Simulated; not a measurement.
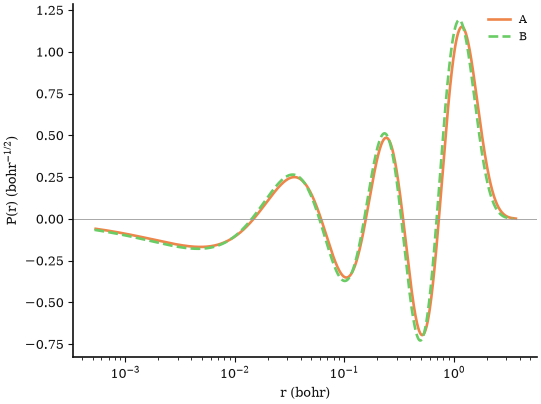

Two nuclei with the same 79 electrons, [Xe] 4f14 5d10 6s1 (high spin), were computed: Cm¹⁷⁺; Pu¹⁵⁺. Method: scalar-relativistic Kohn-Sham, exchange-only LDA, spin-polarised, spherical densities, finite nucleus; computed with the in-house radial solver.

The plot shows P(r) = r R(r) of the 6s up orbital in both runs (large components where relativistic).

Assign A and B.

A is Pu¹⁵⁺ (⟨r⟩ = 1.20 bohr, eigenvalue −272.7 eV); B is Cm¹⁷⁺ (⟨r⟩ = 1.13 bohr, eigenvalue −326.9 eV). The larger nuclear charge pulls the orbital in.

Of two timed runs behind this, the shorter needed 22 s of wall time and the longer 28 s, on one thread (processor not recorded).
